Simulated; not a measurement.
ClH4O2PSi

Input file:

```
crystal:
  periodic: [false, false, false]
  atoms:
    - { symbol: O, position_ang: [-0.1118, 1.7805, -0.1574] }
    - { symbol: P, position_ang: [0.6235, 0.7127, -1.0614] }
    - { symbol: Si, position_ang: [-0.0669, -1.1656, -0.0606] }
    - { symbol: O, position_ang: [-0.0248, -0.741, 1.5532] }
    - { symbol: Cl, position_ang: [-1.9607, -1.5606, -0.6119] }
    - { symbol: H, position_ang: [-0.9077, 2.2355, -0.6788] }
    - { symbol: H, position_ang: [1.918, 0.7955, -0.4233] }
    - { symbol: H, position_ang: [0.34619, -1.59656, 1.88558] }
    - { symbol: H, position_ang: [-0.2583, 0.2152, 1.7301] }
basis:
  gaussian: { orbitals: def2-SVP }
hamiltonian:
  xc: blyp
relax:
  f_tol: 0.02
  max_steps: 50
output:
  orbitals: {}
```

Run with:

```sh
dft run input.yaml --threads 2 --pin off --max-ram 3072MiB --backend cpu --events-out ev --progress --plain --runs-dir out
```

The fields are those of the run's last geometry, not of the input's.

Theory: RKS BLYP/def2-SVP.

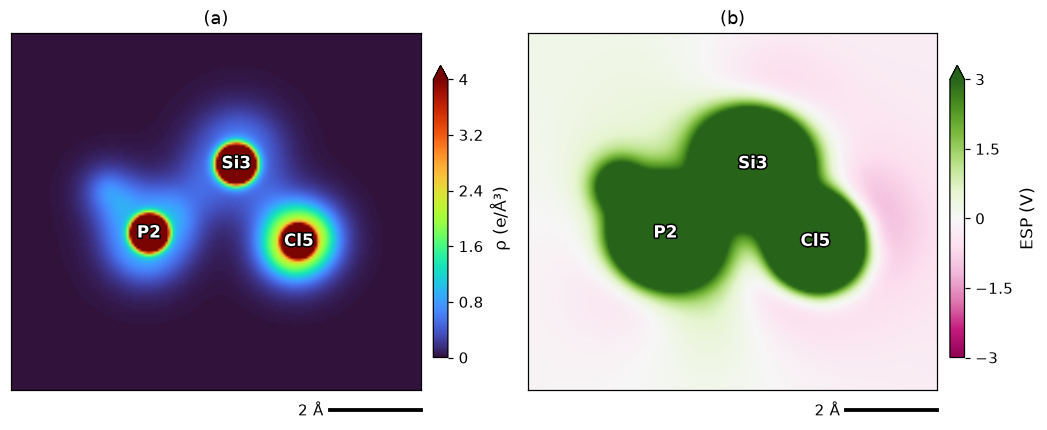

Figure 1. (a) total electron density; (b) molecular electrostatic potential on the plane of atoms P2, Si3 and Cl5.

Question: What do the fields say about this system?

Answer: The plane passes through P, Si and Cl nuclei. Si–Cl (2.19 Å): ρ is about 0.66 e/Å³ halfway, with its minimum of 0.52 e/Å³ about 0.8 Å from Si. Si–P (2.46 Å): the density is about 0.55 e/Å³ at the midpoint. In this plane, outside the dense part of the molecule, the potential is most negative (−1.0 V) near Cl5.

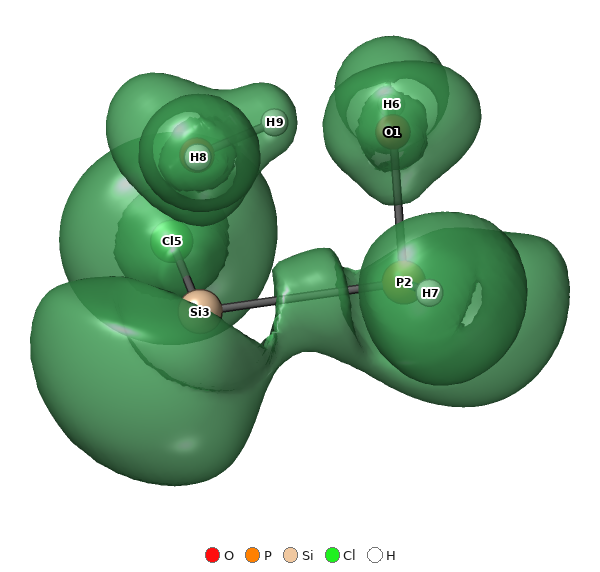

Figure 2. Isosurface of the ELF at 0.75 (green), seen from one side. Only the valence region is drawn (cores and ρ < 0.01 e/Å³ removed).

Question: Where are the electrons localised?

Answer: The surface consists of one region on Cl in which the atom's valence shell and bonds are merged, two joined regions spread over several atoms (H, O), in which their bonds and any lone pairs are merged and one joined region spread over several atoms (H, P, Si), in which their bonds and any lone pairs are merged.


P–O (1.79 Å): the ELF peaks at about 0.85 between the atoms; a shared but strongly polarised pair. Si–Cl (2.19 Å): the ELF peaks at about 0.85 between the atoms, as expected for a polar covalent bond.

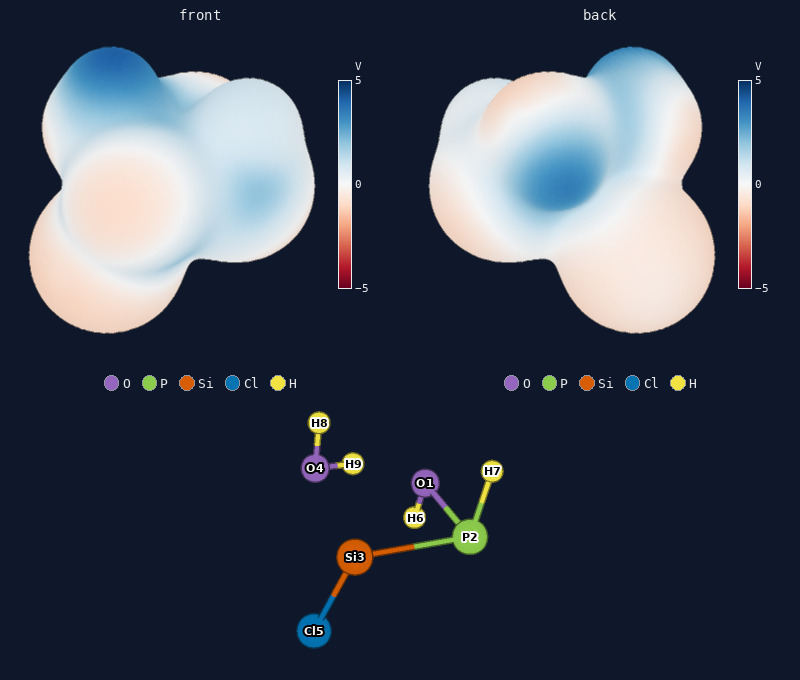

Figure 3. The electrostatic potential painted on the density surface at 0.004 e/bohr³, seen from the front and from behind; the colour scale runs from red (negative) to blue (positive). The bare structure is drawn below in the same view.

Question: Where is the surface potential most negative and most positive?

Answer: The most negative region (about −1.0 V, or −23 kcal/mol for a unit charge) lies over O1 and Cl5, the most positive (about +3.9 V, or +90 kcal/mol for a unit charge) over H8.

The BLYP/def2-SVP relaxation behind this (9 atoms in its input) took 38 s (wall time) on 2 threads of Arm Neoverse V2, with a peak memory of 0.15 GiB. The host was shared, so the time is rough. The program was a development build.
